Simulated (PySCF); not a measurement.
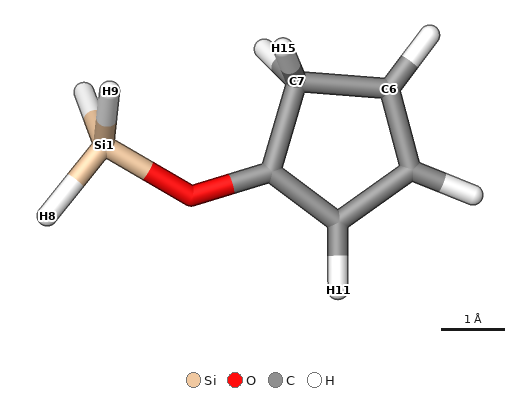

The structure (stick view, seen at a tilt; atoms are numbered from 1 in the order of the input). Bond lengths as drawn: C–C 1.34 to 1.50 Å, C–H 1.07 to 1.09 Å, C–O 1.34 Å, H–Si 1.45 to 1.47 Å and O–Si 1.63 Å.

**C5H8OSi: NMR shielding calculation**

System: C5H8OSi, SMILES [SiH3]OC1=CC=CC1.
Method: GIAO revPBE/pcSseg-1 NMR shielding, non-relativistic, gas phase (PySCF 2.14.0).

The geometry comes from this level: GFN2-xTB. It belongs to a series of runs on one base structure; here: revPBE/pcSseg-1; grid level 3. Figures and captions count atoms from 1; the log counts them from 0 in places.

Input file:
```
{"job": {"kind": "nmr", "xc": "revPBE", "basis": "pcSseg-1", "pop": false, "grid": 3}, "charge": 0, "multiplicity": 1}
Si    -2.636996     0.225046     0.375119
O     -1.385844    -0.549472    -0.315443
C     -0.057692    -0.396765    -0.244137
C      0.873026    -1.131857    -0.880948
C      2.180119    -0.628432    -0.523533
C      2.057868     0.402099     0.323526
C      0.609919     0.657074     0.589561
H     -3.731894    -0.534607    -0.202011
H     -2.562270     0.135378     1.836262
H     -2.641826     1.642384     0.001510
H      0.693474    -1.954937    -1.546329
H      3.097348    -1.045028    -0.899714
H      2.845141     0.983355     0.765824
H      0.300122     1.658349     0.283153
H      0.355091     0.545402     1.645453
```

The first line tells a small driver script what to run in PySCF; the rest is the geometry in Å.

Command:
```bash
OMP_NUM_THREADS=1 python <driver script> task.json out
```

Log:
```
coarse grid: 13104 points
cycle   1  E = -559.6587033801  dE =  9.664e-01  |g| = 7.985e-01  |ddm| = 3.714e+00
cycle   2  E = -559.3288226478  dE =  3.299e-01  |g| = 1.481e+00  |ddm| = 2.412e+00
cycle   3  E = -559.7856925565  dE = -4.569e-01  |g| = 1.907e-01  |ddm| = 1.917e+00
cycle   4  E = -559.7908873650  dE = -5.195e-03  |g| = 1.026e-01  |ddm| = 2.449e-01
cycle   5  E = -559.7929548693  dE = -2.068e-03  |g| = 4.920e-02  |ddm| = 1.440e-01
cycle   6  E = -559.7935934801  dE = -6.386e-04  |g| = 1.325e-02  |ddm| = 5.917e-02
cycle   7  E = -559.7936374468  dE = -4.397e-05  |g| = 2.037e-03  |ddm| = 1.299e-02
cycle   8  E = -559.7936380674  dE = -6.206e-07  |g| = 1.215e-03  |ddm| = 2.310e-03
final grid: 182320 points
cycle   9  E = -559.8581188341  dE = -1.647e-05  |g| = 1.813e-02  |ddm| = 4.697e-02
cycle  10  E = -559.8578555022  dE =  2.633e-04  |g| = 4.005e-02  |ddm| = 4.803e-02
cycle  11  E = -559.8581759316  dE = -3.204e-04  |g| = 5.585e-03  |ddm| = 3.763e-02
cycle  12  E = -559.8581841242  dE = -8.193e-06  |g| = 1.130e-03  |ddm| = 6.229e-03
cycle  13  E = -559.8581843648  dE = -2.406e-07  |g| = 4.468e-04  |ddm| = 1.265e-03
cycle  14  E = -559.8581844150  dE = -5.022e-08  |g| = 1.250e-04  |ddm| = 5.204e-04
cycle  15  E = -559.8581844187  dE = -3.676e-09  |g| = 5.257e-05  |ddm| = 1.616e-04
cycle  16  E = -559.8581844194  dE = -6.908e-10  |g| = 7.185e-06  |ddm| = 5.320e-05
```

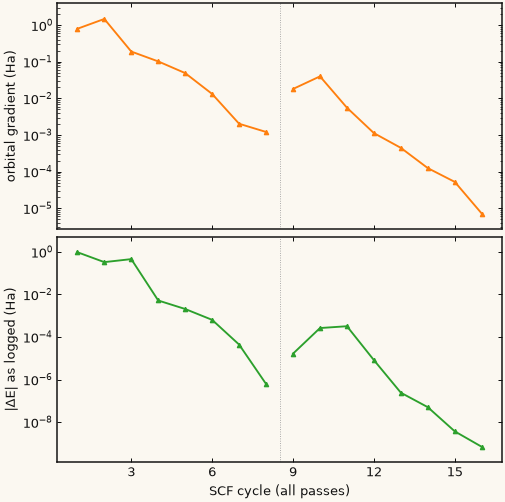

Convergence of the self-consistent field: orbital gradient and size of the energy change against the SCF cycle. The dotted line marks the change from a coarse to the final integration grid. The first 8 cycles use a coarse grid, the final grid takes over at cycle 9, and the field converges after 16 cycles in all.

```
converged SCF energy = -559.8581844194

GIAO shielding tensors (ppm)
atom      isotropic    diamagn.    paramagn.     s11        s22        s33       span
  0 Si     384.740     880.419    -495.679    339.364    353.470    461.386    122.022
  1 O      225.849     395.351    -169.502    100.019    233.878    343.649    243.630
  2 C       16.859     252.325    -235.467    -62.362     31.410     81.528    143.890
  3 C       71.353     251.203    -179.849     -4.349     77.070    141.340    145.689
  4 C       45.937     251.399    -205.461    -51.745     46.428    143.130    194.875
  5 C       61.793     252.802    -191.009    -30.209     68.848    146.740    176.948
  6 C      142.255     252.583    -110.327    134.075    138.462    154.228     20.153
  7 H       26.679      29.009      -2.329     22.797     25.516     31.726      8.929
  8 H       26.518      29.523      -3.005     23.604     24.926     31.025      7.421
  9 H       26.517      29.602      -3.085     23.599     24.927     31.026      7.427
 10 H       26.031      32.524      -6.493     24.340     24.585     29.168      4.829
 11 H       25.123      30.761      -5.639     24.116     24.248     27.003      2.887
 12 H       25.976      30.959      -4.984     24.482     26.382     27.063      2.580
 13 H       28.778      31.136      -2.358     24.279     28.434     33.619      9.339
 14 H       28.779      30.956      -2.177     24.275     28.442     33.622      9.347
```

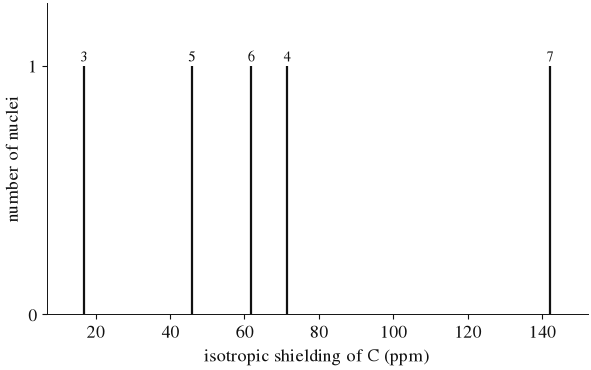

Isotropic shieldings of the carbon nuclei in this fixed geometry, labelled by atom number; shielding grows to the right, so chemical shift grows to the left. The least shielded is C3 (16.9 ppm), the most shielded C7 (142.3 ppm).

Summary:

- outcome: converged
- total energy: −559.858184 hartree
- HOMO: −4.70 eV
- LUMO: −1.15 eV
- dipole moment: 1.39 D
- isotropic shielding, Si: 384.7 ppm
- isotropic shielding, O: 225.8 ppm
- isotropic shielding, C: 16.9 to 142.3 ppm
- isotropic shielding, H: 25.1 to 28.8 ppm
- hardware: 1 CPU thread, shared host
- wall time: 33 s
- peak memory: 0.62 GiB

Remarks:

Settings chosen away from the usual ones: revPBE/pcSseg-1; grid level 3.

Hardware used: one thread of Arm Neoverse V1. The machine was shared with other jobs.
